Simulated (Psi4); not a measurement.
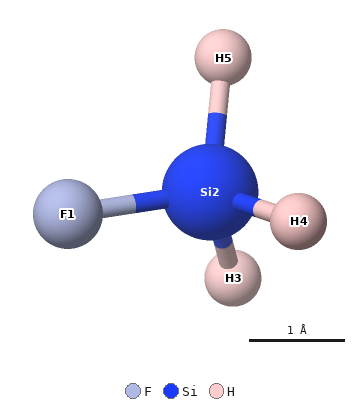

Figure 1. The structure (ball-and-stick view, seen at a tilt; atoms are numbered from 1 in the order of the input).

Single-point calculation, with input and output: SiH3F

System: SiH3F, SMILES F[SiH3].
Method: M06-2X/def2-TZVPP, RKS (Psi4 1.11).

The run did not end well. The geometry comes from this level: PBE0-D4/def2-TZVP.

## Input file (fh3si.py)
```python
import psi4

psi4.set_memory(1600000000)
psi4.set_num_threads(1)
psi4.set_output_file('fh3si.out', False)

geom = psi4.geometry("""
F     -2.40864492     0.30764741     1.62138501
Si     0.08182514    -0.03647171    -0.05801459
H     -0.69504127    -0.36396125    -2.72819761
H      1.45244350    -2.30149745     0.85340032
H      1.66390385     2.25519916     0.23319220
units au
symmetry c1
""")

psi4.set_options({
    'basis': 'def2-TZVPP',
    'puream': True,
    'e_convergence': 1e-09,
    'd_convergence': 1e-08,
    'scf_type': 'pk',
    'dft_radial_points': 99,
    'dft_spherical_points': 590,
})

E, wfn = psi4.energy("M06-2X", return_wfn=True)
print(f'M06-2X energy: {E:.10f} Eh')
```

Run on 1 thread of AMD EPYC 7571, 12 GiB of memory available, shared host.

Launch command:
```bash
python fh3si.py
```

## Log
```
Psi4 1.11 release

   => Loading Basis Set <=

    Name: DEF2-TZVPP
    Role: ORBITAL
    Keyword: BASIS

         ---------------------------------------------------------
                                   SCF
                              RKS Reference
                        1 Threads,   1525 MiB Core
         ---------------------------------------------------------

  ==> Geometry <==

    Molecular point group: c1
    Full point group: C1

    Geometry (in Bohr), charge = 0, multiplicity = 1:

       Center              X                  Y                   Z               Mass
    ------------   -----------------  -----------------  -----------------  -----------------
         F           -1.588006534214     0.219425834306     1.070847740354    18.998403162730
         SI           0.902463525786    -0.124693285694    -0.608551859646    27.976926534650
         H            0.125597115786    -0.452182825694    -3.278734879646     1.007825032230
         H            2.273081885786    -2.389719025694     0.302863050354     1.007825032230
         H            2.484542235786     2.166977584306    -0.317345069646     1.007825032230

  Running in c1 symmetry.

  Rotational constants: A =      2.81841  B =      0.47522  C =      0.47522 [cm^-1]
  Rotational constants: A =  84493.72033  B =  14246.69772  C =  14246.59317 [MHz]
  Nuclear repulsion =   63.042807294126760

  Charge       = 0
  Multiplicity = 1
  Electrons    = 26
  Nalpha       = 13
  Nbeta        = 13

  ==> Algorithm <==

  SCF Algorithm Type is PK.
  DIIS enabled.
  MOM disabled.
  Fractional occupation disabled.
  Guess Type is SAD.
  Energy threshold   = 1.00e-09
  Density threshold  = 1.00e-08
  Integral threshold = 1.00e-12

  ==> Primary Basis <==

  Basis Set: DEF2-TZVPP
    Blend: DEF2-TZVPP
    Number of shells: 43
    Number of basis functions: 115
    Number of Cartesian functions: 129
    Spherical Harmonics?: true
    Max angular momentum: 3

  ==> DFT Potential <==

   => LibXC <=

    Version 7.1.2

   => Composite Functional: M06-2X <=

    Deriv               =              1
    GGA                 =           TRUE
    Meta                =           TRUE

    Exchange Hybrid     =           TRUE
    MP2 Hybrid          =          FALSE

   => Exchange Functionals <=

    1.0000   XC_HYB_MGGA_X_M06_2X

   => Exact (HF) Exchange <=

    0.5400               HF

   => Correlation Functionals <=

    1.0000   XC_MGGA_C_M06_2X

   => LibXC Density Thresholds  <==

    XC_MGGA_C_M06_2X:  1.00E-12
    XC_HYB_MGGA_X_M06_2X:  1.00E-15

   => Molecular Quadrature <=

    Radial Scheme          =       TREUTLER
    Pruning Scheme         =           NONE
    Nuclear Scheme         =       TREUTLER

    Blocking Scheme        =         OCTREE
    BS radius alpha        =              1
    Pruning alpha          =              1
    Radial Points          =             99
    Spherical Points       =            590
    Total Points           =         280845
    Total Blocks           =           2086
    Max Points             =            256
    Max Functions          =            115
    Weights Tolerance      =       1.00E-15

  ==> Integral Setup <==

  Using in-core PK algorithm.
   Calculation information:
      Number of atoms:                   5
      Number of AO shells:              43
      Number of primitives:             71
      Number of atomic orbitals:       129
      Number of basis functions:       115

      Integral cutoff                 1.00e-12
      Number of threads:                 1

  Performing in-core PK
  Using 44495570 doubles for integral storage.
  We computed 432916 shell quartets total.
  Whereas there are 447931 unique shell quartets.

  ==> DiskJK: Disk-Based J/K Matrices <==

    J tasked:                  Yes
    K tasked:                  Yes
    wK tasked:                  No
    Memory [MiB]:             1029
    Schwarz Cutoff:          1E-12

  Cached 5.9% of DFT collocation blocks in 0.109 [GiB].

  Minimum eigenvalue in the overlap matrix is 4.3567952213E-03.
  Reciprocal condition number of the overlap matrix is 8.7405284117E-04.
    Using symmetric orthogonalization.

  ==> Pre-Iterations <==

  SCF Guess: Superposition of Atomic Densities via on-the-fly atomic UHF (no occupation information).

   -------------------------
    Irrep   Nso     Nmo
   -------------------------
     A        115     115
   -------------------------
    Total     115     115
   -------------------------

  ==> Iterations <==

                        Total Energy        Delta E     RMS |[F,P]|

   @RKS iter SAD:  -390.66924488346939   -3.90669e+02   0.00000e+00
   @RKS iter   1:  -391.14272891666172   -4.73484e-01   3.26723e-03 DIIS/ADIIS
   @RKS iter   2:  -391.14650900123644   -3.78008e-03   3.24819e-03 DIIS/ADIIS
   @RKS iter   3:  -391.18231577009749   -3.58068e-02   4.70656e-04 DIIS/ADIIS
   @RKS iter   4:  -391.18308337589224   -7.67606e-04   5.58110e-05 DIIS
```

## Outcome

| quantity | value |
| --- | --- |
| outcome | stopped at the time limit |
| wall time | 99 s |
| peak memory | 0.68 GiB |

## What went wrong

The run was cut off by its time limit, so the output is incomplete.
